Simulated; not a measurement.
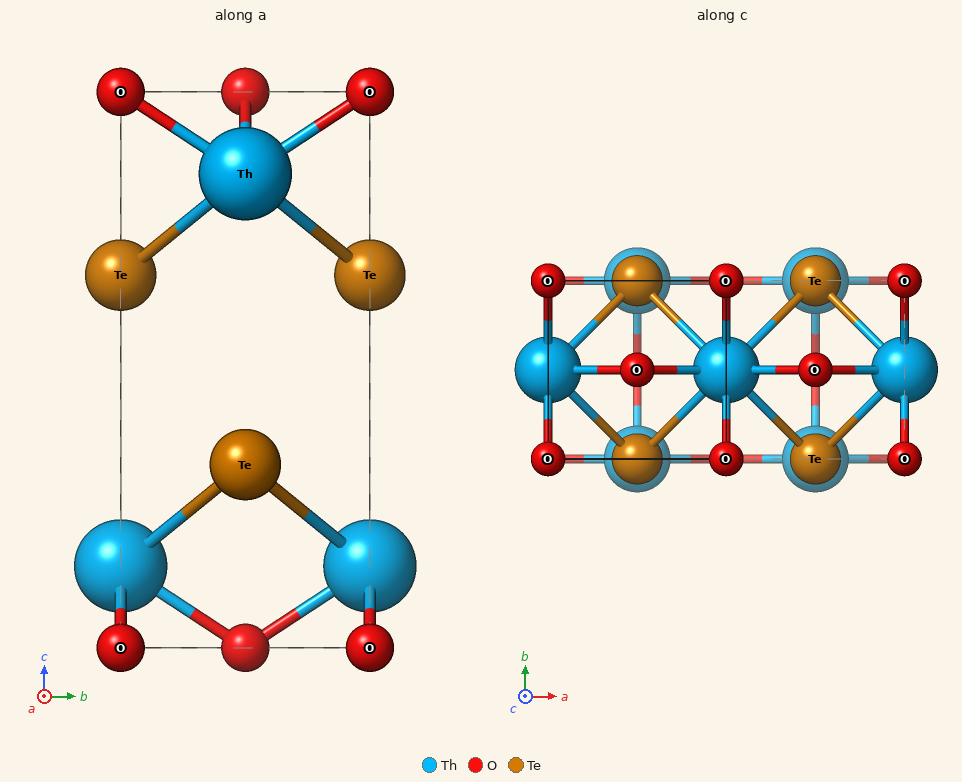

View along the a axis and along the c axis, drawn as a ball-and-stick model. Solid lines give the conventional unit cell, repeated here 2×1×1 times.

ThTeO, space group P4/nmm (No. 129), a = 4.03 Å, b = 4.03 Å, c = 8.99 Å, α = 90.00°, β = 90.00°, γ = 90.00°.

Setup: unnamed code, DFT PBE, spin-orbit coupling, plane waves, PAW; a basis cut at 420 eV, an 8×8×4 mesh of k-points, Gaussian smearing of 0.05 eV, no moments seeded, so the run stays non-magnetic, spinor wavefunctions.

> Does it come out as a metal, or with a gap?

A semiconductor at this level, with a gap of 0.39 eV on the k-mesh (the true edges may lie between mesh points, so the gap can be somewhat smaller).

The model was built from a structure type known for this compound. It was relaxed at fixed volume with the program, DFT PBE, spin-orbit coupling, plane waves, PAW.

Run time: the PBE fixed-volume relaxation with spin-orbit coupling behind this (6 atoms in its input) took 99 s (wall time) on 8 threads (processor not recorded). The program was a development build.
